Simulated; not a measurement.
# OsSe2 (1T sheet): how robust is the cRPA U?

Wanted: the sensitivity and cost of U and J for OsSe2 (1T sheet).

Program: an electronic-structure code. Level of theory: constrained RPA on PBEsol, plane waves, PAW. Results are calculated unless marked as measured.

## 1. Starting point

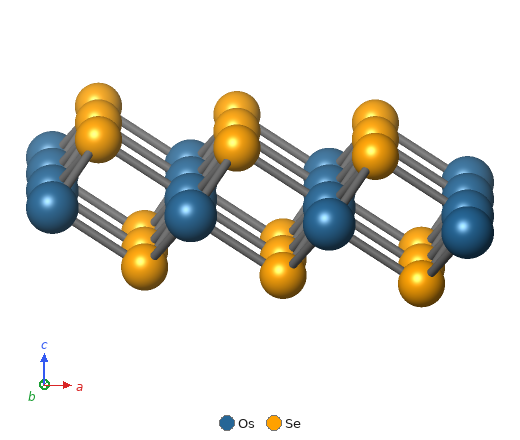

The starting structure, seen nearly edge on (osmium blue, selenium orange). 3×3×1 cells are drawn. Some periodic images of atoms are drawn too.

The cell holds 3 atoms: 1 Os and 2 Se. Cell: a = 3.609 Å, b = 3.609 Å, c = 29.947 Å, α = 90.0°, β = 90.0°, γ = 120.0°. Vacuum lies along c.

Coordinates:

```cif
data_structure
_symmetry_space_group_name_H-M 'P 1'
_symmetry_Int_Tables_number 1
_cell_length_a 3.6087
_cell_length_b 3.6087
_cell_length_c 29.9469
_cell_angle_alpha 90.000
_cell_angle_beta 90.000
_cell_angle_gamma 120.000
_cell_volume 337.74
loop_
_atom_site_label
_atom_site_type_symbol
_atom_site_fract_x
_atom_site_fract_y
_atom_site_fract_z
_atom_site_occupancy
Os1 Os 0.00000 0.00000 0.31845 1
Se2 Se 0.33333 0.66667 0.36353 1
Se3 Se 0.66667 0.33333 0.27338 1
```

The structure was relaxed with PBEsol. The structure was generated from a model, not taken from a measurement. The runs that relaxed it are not among those shown. The program's search for lower electronic states was switched off, so nothing shows that the state found is the lowest. Spin-orbit coupling is left out unless a step names it. The default PAW set here is soft_2. Its files were made with PBE. The Coulomb interaction is cut off across the vacuum.

## 2. Base: Os t2g + anion p, bands v8 to c1, 6×6×1 mesh, medium accuracy

Constrained RPA screens the interaction with every transition except those inside the target bands, which a later many-body model would treat itself.

input.yaml reads:

```yaml
crystal:
  lattice:
    - [0.0, 2.55171434, 2.55171434]
    - [2.55171434, -2.55171434, 0.0]
    - [17.28985399, 17.28985399, -17.28985399]
  atoms:
    - { symbol: Os, position: [0.0, 0.0, 0.3184544851] }
    - { symbol: Se, position: [0.3333333333, 0.6666666667, 0.3635272035] }
    - { symbol: Se, position: [0.6666666667, 0.3333333333, 0.2733817666] }
  periodic: [true, true, false]
kpoints:
  mp_grid: { grid: [6, 6, 1] }
hamiltonian:
  xc: pbesol
scf:
  occupations: { method: gaussian, width: 0.08 }
  n_extra_bands: 19
  max_iter: 150
  lower_state_search: "off"
output:
  crpa:
    kmesh: [6, 6, 1]
    target_bands: [v8, c1]
    projections:
      - { species: Os, l: d, shell: 5, orbitals: [dxz, dyz, dxy] }
      - { species: Se, l: p, shell: 4 }
  local_orbitals:
    kmesh: [12, 12, 1]
    orbitals:
      - { species: Os, l: d, shell: 5, orbitals: [dxz, dyz, dxy] }
      - { species: Se, l: p, shell: 4 }
    window: { bands: [v8, c1] }
    seedname: lo
```

The run is started by

```sh
$ dft run input.yaml --threads 4 --pin off --max-ram 14745MiB --backend cpu --events-out ev --progress --plain --runs-dir out
```

Numbers of over 12 decimals in the logs are rounded to 6 here.

The log of the run:

```text
scf.n_extra_bands = 19 over 24 filled bands (N_el = 48.0): the run solves 43 bands
Engine: dft, aarch64-unknown-linux-gnu
Pseudopotentials: kind: paw
Pseudopotential: Os, paw, valence charge 16, recommended cutoff 420 eV (normal), Os.paw
Pseudopotential: Se, paw, valence charge 16, recommended cutoff 420 eV (normal), Se.paw
Functional definition: PBEsol
  exchange = pbesol_x
  correlation = pbesol_c
Crystal: 3 atoms, lattice volume = 337.735 Å³
Basis set: ecut = 420 eV, 6533 PW (Γ)
Bands: 43, of which v1, the nominal top of the filled ones, is band 24 counted from 1 (23 counted from 0)
Symmetry: 12 space group operations
Space group: P-3m1 (ITA 164), of the structure as read, at distance tolerance 7.0e-5 Å
k-points: 7 of 36
Non-local potential: Os, projectors of the file, l = 0: 3, l = 1: 2, l = 2: 2, l = 3: 1
Non-local potential: Se, projectors of the file, l = 0: 2, l = 1: 2, l = 2: 3, l = 3: 1
PAW form: soft (Blöchl's): semilocal exchange-correlation on the pseudo side does not see the compensation charge
PAW frozen core: Os, regenerated for the run's functional, and the local potential with it (the file was generated under x = pbe(κ = 0.804, μ = 0.219515), c = pbe(β = 0.066725))
PAW frozen core: Se, regenerated for the run's functional, and the local potential with it (the file was generated under x = pbe(κ = 0.804, μ = 0.219515), c = pbe(β = 0.066725))
PAW one-centre angular grid: Os, 590 points (default); XC on 64 Gauss nodes
PAW one-centre angular grid: Se, 590 points (default); XC on 64 Gauss nodes
Initial density: superposition of atomic densities (neutral atoms: chi_scale 0, normalization atom), corrected by the library's trained network
Initial wavefunctions: pseudopotential atomic-orbital guess
Functional: x = pbesol(κ = 0.804, μ = 0.123457), c = pbesol(β = 0.046)
SCF iter   1: F=—  HF=-22098.978884 eV  |F-HF|=—  |Δ(HF+E_count)|=         —  Δρ=2.81e-3  dr2=2.25e-2  ethr=1.77e-3  ⟨swp⟩=11.0  Hψ=1982  notcnv=0  defer=65
preconditioner: auto → LDOS  [metal: Δε(μ)=0.016 eV  Ē_g=12.964 eV  σ=0.080 eV  W_gap=0.11  n_scr=18 (ndim 8)  ℏωp=9.0 eV  f_vac=0.787  D(μ)=8.87/eV (n_scr^D=74)  β→1.0]
SCF iter   2: F=—  HF=-22098.978281 eV  |F-HF|=—  |Δ(HF+E_count)|=   6.03e-4  Δρ=1.93e-3  dr2=1.54e-2  ethr=4.68e-5  ⟨swp⟩=3.3  Hψ=663  notcnv=0  defer=84
SCF iter   3: F=—  HF=-22098.975462 eV  |F-HF|=—  |Δ(HF+E_count)|=   2.82e-3  Δρ=7.01e-4  dr2=4.51e-3  ethr=3.21e-5  ⟨swp⟩=3.7  Hψ=496  notcnv=0  defer=84
SCF iter   4: F=—  HF=-22098.975229 eV  |F-HF|=—  |Δ(HF+E_count)|=   2.33e-4  Δρ=5.22e-4  dr2=1.30e-3  ethr=9.40e-6  ⟨swp⟩=3.1  Hψ=334  notcnv=0  defer=84
SCF iter   5: F=—  HF=-22098.975023 eV  |F-HF|=—  |Δ(HF+E_count)|=   2.06e-4  Δρ=2.46e-4  dr2=4.13e-4  ethr=2.70e-6  ⟨swp⟩=3.1  Hψ=368  notcnv=0  defer=84
[...]
cRPA screening: q 30/36 (q-point 16)
cRPA screening: q 34/36 (q-point 17)
cRPA screening: q 36/36 (q-point 22)
SCF converged after 9 iterations
Free energy (F): -22098.975047 eV
Harris-Foulkes:  -22098.975047 eV  (|F-HF|=1.82e-8)
Internal energy: -22098.945932 eV  (E = F + TS)
E sigma→0 (E₀):  -22098.960489 eV
Entropy (-TS):   -0.029116 eV (-9.705 meV/atom)
Fermi energy:    -4.852298 eV
--- Per-component energies (eV) ---
  E_band       = -1744.011775
  E_kinetic    = 801.142664
  E_local      = -118711.005380  (includes V_loc(G=0)·N_el)
  E_nonlocal   = -1181.716713
  E_hartree    = 58802.631013
  E_xc         = -470.730883
  E_vxc        = -478.368254  (∫ρ·V_xc dr)
  E_paw        = -12617.326446  (= ΣΔE_a)
  E_vpaw       = 220.643738  (= ΣTr[D̂ρ^β])
  E_aug_tail   = -0.001249  (compensation charges beyond the density's cutoff)
  E_ewald      = 51275.796229
  E_core_change = 2.264834  (= ΣΔE_core)
  E_smearing   = -0.029116  (= −TS)
  E_closure    = 0.000000  (closes the sum)
  Σ components = -22098.975047   (vs F -22098.975047, Δ=0.00e0)
--- Band table (eV; the first three rows and the last of 7) ---
  k-point 0: bands = [... 20 lower, -6.7179, -6.4167, -5.4340, -5.3414, -5.3414, -1.1826, -1.1826, -0.7901, ... 15 higher]
  k-point 1: bands = [... 20 lower, -7.2775, -6.2704, -5.9282, -4.8629, -4.5575, -2.6344, -1.5859, -0.0870, ... 15 higher]
  k-point 2: bands = [... 20 lower, -7.4788, -6.8204, -6.2768, -5.0843, -4.7582, -2.2610, -1.5966, -0.0419, ... 15 higher]
  k-point 6: bands = [... 20 lower, -8.3084, -7.9387, -6.2459, -4.8430, -4.8430, -2.3530, -2.3530, 1.2578, ... 15 higher]
  the weakly bound empty levels are not read free of the cell's end (no_gap_told)
--- cRPA (band scheme, projected local orbitals): target bands 17..25 (1-based), 9 Wannier function(s), 6×6×1 mesh, 50 bands' worth read of 55 solved, ecut_chi 136.0 eV, v(q+G=0) probe_charge, pair densities all_electron ---
  χ-basis size per q: N_G = 1194..1262
  window electrons = 16.0000, filled by tetrahedron_uncorrected; constrained ε̄⁻¹(q = 0, 0) head = 0.611470; min gauge Gram eig = 0.3297
  Kanamori averages over each shell's own Wannier functions (sites counted from 0, functions from 1):
  Each shell's averages of U are screened by what lies outside the whole window alone: parameters of one model of all the shells.
    Site 0, 5D, 3 of 5 d orbitals (Wannier functions 1, 2, 3; wannier90's mr 2, 3, 5):
      screened: U = 3.7437 eV, U' = 2.9345 eV, J = 0.3880 eV
      screened, to within: U = 7.4e-3 eV, U' = 7.4e-3 eV, J = 7.6e-4 eV
      bare: V = 13.4896 eV, V' = 12.3572 eV, J = 0.5518 eV
    Site 1, 4P, 3 of 3 p orbitals (Wannier functions 4, 5, 6; wannier90's mr 1, 2, 3):
      screened: U = 3.6914 eV, U' = 2.7940 eV, J = 0.3042 eV
      screened, to within: U = 8.5e-3 eV, U' = 8.5e-3 eV, J = 1.4e-3 eV
      bare: V = 10.6361 eV, V' = 8.9278 eV, J = 0.5112 eV
    Site 2, 4P, 3 of 3 p orbitals (Wannier functions 7, 8, 9; wannier90's mr 1, 2, 3):
      screened: U = 3.6914 eV, U' = 2.7940 eV, J = 0.3042 eV
      screened, to within: U = 8.5e-3 eV, U' = 8.5e-3 eV, J = 1.4e-3 eV
      bare: V = 10.6361 eV, V' = 8.9278 eV, J = 0.5112 eV
  Hermiticity witness max|P − P†| over intra, direct and exchange elements: 1.24e-14 eV (screened), 8.25e-17 eV (bare)
  Reality witness max|Im| over intra, direct and exchange elements: 3.03e-12 eV (screened), 4.21e-12 eV (bare)
```

It took 11 min on 4 threads of Arm Neoverse V2, shared host; peak memory 2.1 GiB.

The column dr2 measures how far the density is from self-consistency, as an energy; F and HF (Harris–Foulkes) agree once it is small.

Numbers from this step:

* U: 3.744 eV
* U prime (inter-orbital): 2.935 eV
* J: 0.3880 eV
* bare V: 13.49 eV
* bare J: 0.5518 eV
* stated bound on U: 0.007400 eV
* U over bare V: 0.2775
* electrons in the window: 16
* head of the constrained inverse dielectric matrix: 0.6115
* least eigenvalue of the projection's overlap: 0.3297
* target functions: 9
* bands in the sums: 50
* r.m.s. miss of the model bands: 8.93e-4 eV
* width of the target bands: 7.120 eV
* weight of the projected orbitals in the window: 0.9440

On the Os t2g shell, screening brings the on-site interaction from 13.5 eV down to U = 3.74 eV.

## 3. Changed: 3×3×1 mesh

input.yaml, as its differences from that of step 2:

```diff
@@ -21,3 +21,3 @@
   crpa:
-    kmesh: [6, 6, 1]
+    kmesh: [3, 3, 1]
     target_bands: [v8, c1]
@@ -26,8 +26 @@
       - { species: Se, l: p, shell: 4 }
-  local_orbitals:
-    kmesh: [12, 12, 1]
-    orbitals:
-      - { species: Os, l: d, shell: 5, orbitals: [dxz, dyz, dxy] }
-      - { species: Se, l: p, shell: 4 }
-    window: { bands: [v8, c1] }
-    seedname: lo
```

The log of the run:

```text
[...]
Crystal: 3 atoms, lattice volume = 337.735 Å³
Basis set: ecut = 420 eV, 6533 PW (Γ)
Bands: 43, of which v1, the nominal top of the filled ones, is band 24 counted from 1 (23 counted from 0)
Symmetry: 12 space group operations
[...]
k-points: 7 of 36
[...]
SCF iter   1: F=—  HF=-22098.978884 eV  |F-HF|=—  |Δ(HF+E_count)|=         —  Δρ=2.81e-3  dr2=2.25e-2  ethr=1.77e-3  ⟨swp⟩=11.0  Hψ=1982  notcnv=0  defer=65
[...]
SCF iter   9: F=-22098.975047 eV  HF=-22098.975047 eV  |F-HF|=1.82e-8  |Δ(HF+E_count)|=   1.36e-7  Δρ=2.33e-6  dr2=3.29e-8  ethr=2.08e-10  ⟨swp⟩=21.1  Hψ=2547  notcnv=0
SCF 1 converged in 9 iterations: F = -22098.975047 eV  dr2 = 3.29e-8
[...]
NSCF: frozen V_eff on 3 k-points
[...]
cRPA screening: q 1/9
cRPA screening: q 2/9
cRPA screening: q 6/9 (q-point 5)
cRPA screening: q 8/9 (q-point 6)
SCF converged after 9 iterations
[...]
k-point 6: bands = [... 20 lower, -8.3084, -7.9387, -6.2459, -4.8430, -4.8430, -2.3530, -2.3530, 1.2578, ... 15 higher]
  the weakly bound empty levels are not read free of the cell's end (no_gap_told)
[...]
χ-basis size per q: N_G = 1194..1226
[...]
Site 0, 5D, 3 of 5 d orbitals (Wannier functions 1, 2, 3; wannier90's mr 2, 3, 5):
      screened: U = 3.8830 eV, U' = 3.0622 eV, J = 0.3943 eV
      screened, to within: U = 7.8e-3 eV, U' = 7.8e-3 eV, J = 8.6e-4 eV
      bare: V = 13.6208 eV, V' = 12.4813 eV, J = 0.5556 eV
    Site 1, 4P, 3 of 3 p orbitals (Wannier functions 4, 5, 6; wannier90's mr 1, 2, 3):
      screened: U = 3.7163 eV, U' = 2.8238 eV, J = 0.2993 eV
      screened, to within: U = 8.4e-3 eV, U' = 8.4e-3 eV, J = 1.4e-3 eV
      bare: V = 10.7153 eV, V' = 9.0247 eV, J = 0.5048 eV
    Site 2, 4P, 3 of 3 p orbitals (Wannier functions 7, 8, 9; wannier90's mr 1, 2, 3):
      screened: U = 3.7163 eV, U' = 2.8238 eV, J = 0.2993 eV
      screened, to within: U = 8.4e-3 eV, U' = 8.4e-3 eV, J = 1.4e-3 eV
      bare: V = 10.7153 eV, V' = 9.0247 eV, J = 0.5048 eV
[...]
[key lines of the parts left out:]
Free energy (F): -22098.975047 eV
Fermi energy:    -4.852298 eV
```

Run time: 85 s. Hardware: 4 threads; peak memory 2 GiB; 5.4 min of CPU time.

This step gave:

* U: 3.883 eV
* U prime (inter-orbital): 3.062 eV
* J: 0.3943 eV
* bare V: 13.62 eV
* bare J: 0.5556 eV
* stated bound on U: 0.007743 eV
* U over bare V: 0.2851
* electrons in the window: 16.00
* head of the constrained inverse dielectric matrix: 0.5988
* least eigenvalue of the projection's overlap: 0.3297
* target functions: 9
* bands in the sums: 50
* width of the target bands: 7.120 eV
* weight of the projected orbitals in the window: 0.9440

On the Os t2g shell, screening brings the on-site interaction from 13.6 eV down to U = 3.88 eV.

## 4. Changed: sums over states

input.yaml, as its differences from that of step 3:

```diff
@@ -21,3 +21,3 @@
   crpa:
-    kmesh: [3, 3, 1]
+    kmesh: [6, 6, 1]
     target_bands: [v8, c1]
@@ -26 +26,4 @@
       - { species: Se, l: p, shell: 4 }
+    accuracy: sum_over_states
+    n_empty_bands: 24
+    ecut_chi: 136
```

The log of the run:

```text
[...]
Crystal: 3 atoms, lattice volume = 337.735 Å³
Basis set: ecut = 420 eV, 6533 PW (Γ)
Bands: 43, of which v1, the nominal top of the filled ones, is band 24 counted from 1 (23 counted from 0)
Symmetry: 12 space group operations
[...]
k-points: 7 of 36
[...]
screened: U = 3.9822 eV, U' = 3.0407 eV, J = 0.4435 eV
      bare: V = 13.4896 eV, V' = 12.3572 eV, J = 0.5518 eV
    Site 1, 4P, 3 of 3 p orbitals (Wannier functions 4, 5, 6; wannier90's mr 1, 2, 3):
      screened: U = 4.0756 eV, U' = 2.9328 eV, J = 0.3842 eV
      bare: V = 10.6361 eV, V' = 8.9278 eV, J = 0.5112 eV
    Site 2, 4P, 3 of 3 p orbitals (Wannier functions 7, 8, 9; wannier90's mr 1, 2, 3):
      screened: U = 4.0756 eV, U' = 2.9328 eV, J = 0.3842 eV
      bare: V = 10.6361 eV, V' = 8.9278 eV, J = 0.5112 eV
[...]
[key lines of the parts left out:]
SCF converged after 9 iterations
Free energy (F): -22098.975047 eV
Fermi energy:    -4.852298 eV
```

Elapsed: 44 s, on 4 threads; peak memory 1 GiB.

This variant gives U = 3.98 eV against 3.74 eV. It is a finite sum over empty states with no bound on its error and stays out of the table below.

(Continued in part 2 of 2.)

[Paths, hosts, dates, memory and timing lines, banners, echoed tables and standing remarks are left out of the program output.]

[Logs are printed without paths, hosts, clocks, repeated set-up lines and the standing remarks that a program may print on its own settings, such as how far it seeks lower states.]

[Runs of the session that timed out or met a known fault of the program may be left out.]

[Hosts, paths, dates, database ids (printed as entryN), source tags and the programs' standing remarks are cut or masked in the printed files.]
